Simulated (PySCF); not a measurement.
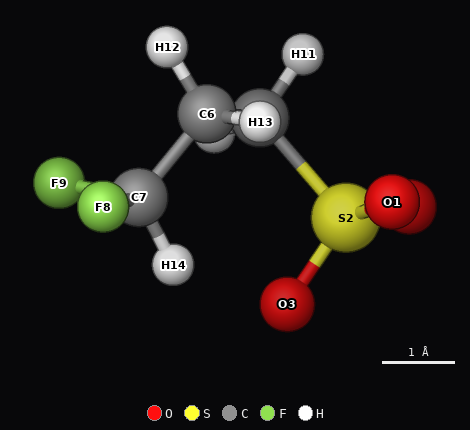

Figure 1. The input geometry (ball-and-stick view, seen at a tilt; atoms are numbered from 1 in the order of the input). Bond lengths as drawn: C–C 1.51 Å, C–F 1.37 Å, C–H 1.08 to 1.10 Å, C–S 1.85 Å and O–S 1.46 Å.

# Spin–spin coupling calculation, with input and output: C$_{3}$H$_{5}$F$_{2}$O$_{3}$S (charge −1)

C$_{3}$H$_{5}$F$_{2}$O$_{3}$S, charge −1, SMILES O=S(=O)([O-])CCC(F)F, computed with OLYP/ANO-RCC-VDZP indirect spin-spin coupling, non-relativistic, gas phase (PySCF 2.14.0).

The geometry comes from this level: GFN2-xTB. It belongs to a series of runs on one base structure; here: OLYP/ANO-RCC-VDZP; grid level 3; aux def2-universal-jkfit. Figures and captions count atoms from 1; the log counts them from 0 in places.

Input:
```
{"job": {"kind": "j", "xc": "OLYP", "basis": "ANO-RCC-VDZP", "scf": {"aux": "def2-universal-jkfit"}, "grid": 3}, "charge": -1, "multiplicity": 1}
O      2.093585    -0.905542    -0.440207
S      1.721841     0.398213     0.101488
O      1.327563     1.365967    -0.924020
O      2.661835     0.929388     1.080110
C      0.179692     0.060458     1.062437
C     -0.712757    -0.757871     0.161268
C     -1.265622     0.114181    -0.945228
F     -1.865949    -0.636403    -1.920164
F     -2.274677     0.916597    -0.479727
H     -0.250353     1.016181     1.343343
H      0.494542    -0.492407     1.940798
H     -1.543448    -1.234253     0.694781
H     -0.083236    -1.520260    -0.304886
H     -0.483694     0.745279    -1.392159
```

The first line tells a small driver script what to run in PySCF; the rest is the geometry in Å.

Launched with:
```bash
OMP_NUM_THREADS=1 python <driver script> task.json out
```

What the program printed:
```
final grid: 181048 points
cycle   1  E = -940.2535615736  dE =  1.929e+00  |g| = 1.514e+00  |ddm| = 5.467e+00
cycle   2  E = -936.7051001094  dE =  3.548e+00  |g| = 3.858e+00  |ddm| = 1.163e+01
cycle   3  E = -940.5941741597  dE = -3.889e+00  |g| = 6.334e-01  |ddm| = 1.146e+01
cycle   4  E = -940.6995271338  dE = -1.054e-01  |g| = 1.781e-01  |ddm| = 9.929e-01
cycle   5  E = -940.7058103130  dE = -6.283e-03  |g| = 7.354e-02  |ddm| = 2.862e-01
cycle   6  E = -940.7067654762  dE = -9.552e-04  |g| = 3.512e-02  |ddm| = 9.448e-02
cycle   7  E = -940.7069826301  dE = -2.172e-04  |g| = 1.309e-02  |ddm| = 3.833e-02
cycle   8  E = -940.7070127083  dE = -3.008e-05  |g| = 4.922e-03  |ddm| = 1.560e-02
cycle   9  E = -940.7070173681  dE = -4.660e-06  |g| = 1.371e-03  |ddm| = 5.487e-03
cycle  10  E = -940.7070177213  dE = -3.532e-07  |g| = 4.144e-04  |ddm| = 1.615e-03
cycle  11  E = -940.7070177591  dE = -3.785e-08  |g| = 9.819e-05  |ddm| = 5.357e-04
cycle  12  E = -940.7070177585  dE =  5.934e-10  |g| = 1.080e-04  |ddm| = 1.725e-04
cycle  13  E = -940.7070177606  dE = -2.031e-09  |g| = 4.641e-05  |ddm| = 1.263e-04
cycle  14  E = -940.7070177610  dE = -3.893e-10  |g| = 5.945e-06  |ddm| = 3.492e-05
converged SCF energy = -940.7070177610

Indirect spin-spin couplings (Hz)
  i      j    bonds     total        FC       PSO       DSO        SD
  0 O    8 F    5     -1.041    -0.937    -0.328     0.134     0.090
  0 O    9 H    3     -0.887    -1.162    -0.066     0.342         -
  0 O   10 H    3      0.241     0.259    -0.040     0.021         -
  0 O   12 H    4      0.325     0.505     0.253    -0.433         -
  0 O   13 H    5     -0.156    -0.084    -0.008    -0.064         -
  1 S    7 F    4     -0.672    -0.788     0.081    -0.024     0.059
  1 S    8 F    4     -0.312    -0.284     0.002    -0.014    -0.016
  1 S    9 H    2     -3.572    -3.587    -0.066     0.081         -
  1 S   10 H    2     -4.257    -4.279    -0.058     0.080         -
  1 S   11 H    3      9.434     9.453     0.048    -0.067         -
  1 S   12 H    3      3.398     3.388    -0.109     0.119         -
  2 O    7 F    5     -2.646    -2.210    -0.401     0.004    -0.040
  2 O    8 F    5     -1.820    -1.285    -0.737    -0.039     0.241
  2 O    9 H    3      0.137     0.165     0.045    -0.074         -
  2 O   10 H    3     -1.570    -1.866    -0.049     0.346         -
  2 O   11 H    4     -0.773    -0.834    -0.132     0.193         -
  2 O   12 H    4     -0.178    -0.193    -0.023     0.038         -
  2 O   13 H    5      3.413     3.291     0.766    -0.645         -
  3 O    7 F    5     -0.318    -0.480     0.011     0.184    -0.033
  3 O    9 H    3      0.350     0.279     0.054     0.017         -
  3 O   10 H    3     -0.066    -0.029     0.029    -0.066         -
  3 O   11 H    4     -0.590    -0.644    -0.154     0.208         -
  3 O   12 H    4      0.242    -0.021     0.012     0.251         -
  3 O   13 H    5      0.342     0.123    -0.007     0.226         -
  4 C    7 F    3     10.143     9.863     0.010    -0.221     0.492
  4 C    8 F    3      0.829     0.635     0.177     0.125    -0.108
  4 C    9 H    1    108.243   106.406     0.593     1.244         -
  4 C   10 H    1    102.163   100.274     0.694     1.195         -
  4 C   11 H    2     -0.675    -0.806     0.095     0.035         -
  4 C   12 H    2     -6.514    -6.742     0.015     0.213         -
  4 C   13 H    3      2.364     2.201    -0.210     0.373         -
  5 C    7 F    2     23.009    26.313    -4.004     0.088     0.612
  5 C    8 F    2     23.440    25.531    -2.921     0.099     0.731
  5 C    9 H    2     -2.506    -2.624     0.056     0.061         -
  5 C   10 H    2     -0.640    -0.727     0.034     0.053         -
  5 C   11 H    1     90.942    88.848     0.920     1.175         -
  5 C   12 H    1     93.852    92.147     0.439     1.266         -
  5 C   13 H    2      6.532     6.551    -0.204     0.186         -
  6 C    7 F    1   -176.017  -176.517   -12.713     1.145    12.068
  6 C    8 F    1   -181.542  -181.512   -13.181     1.166    11.984
  6 C    9 H    3      4.648     4.449    -0.194     0.393         -
  6 C   10 H    3     11.814    11.829     0.226    -0.241         -
  6 C   11 H    2     -8.235    -8.217    -0.218     0.201         -
  6 C   12 H    2     -3.878    -3.991    -0.236     0.348         -
  6 C   13 H    1    175.475   174.464    -0.685     1.696         -
  7 F    8 F    2    433.616   281.635    85.115    -0.262    67.128
  7 F    9 H    4     -2.665    -1.922     0.400    -1.118    -0.025
  7 F   10 H    4      5.526     5.588     1.025    -1.233     0.146
  7 F   11 H    3      8.564     8.574     0.246    -0.064    -0.192
  7 F   12 H    3     11.760    10.326     1.367     0.602    -0.535
  7 F   13 H    2     83.721    85.967     1.286    -0.385    -3.148
  8 F    9 H    4      2.842     1.564     0.176     1.369    -0.266
  8 F   11 H    3     28.149    27.996     0.194     0.403    -0.443
  8 F   12 H    3     48.162    50.002     0.085    -1.717    -0.207
  8 F   13 H    2     78.927    80.936     1.620    -0.267    -3.362
  9 H   10 H    2    -16.765   -16.982     1.804    -1.587         -
  9 H   11 H    3      1.439     1.358     0.542    -0.462         -
  9 H   12 H    3     13.920    14.418     1.726    -2.225         -
  9 H   13 H    4      0.271    -0.248    -0.667     1.186         -
 10 H   11 H    3      5.856     5.547     0.086     0.223         -
 10 H   12 H    3      2.295     1.999     0.228     0.069         -
 10 H   13 H    4     -0.982    -0.613     1.045    -1.414         -
 11 H   12 H    2    -19.111   -19.182     1.502    -1.431         -
 11 H   13 H    3      6.274     6.891     1.706    -2.323         -
 12 H   13 H    3      0.528     0.147    -0.091     0.473         -
```

Summary:

```csv
quantity,value
outcome,converged
total energy,−940.707018 hartree
HOMO,−0.83 eV
LUMO,3.08 eV
hardware,"1 CPU thread, shared host"
wall time,85 s
peak memory,0.64 GiB
```

Remarks:

Settings chosen away from the usual ones: OLYP/ANO-RCC-VDZP; grid level 3; aux def2-universal-jkfit.

Hardware: one thread of Arm Neoverse V1. The machine was shared with other jobs.
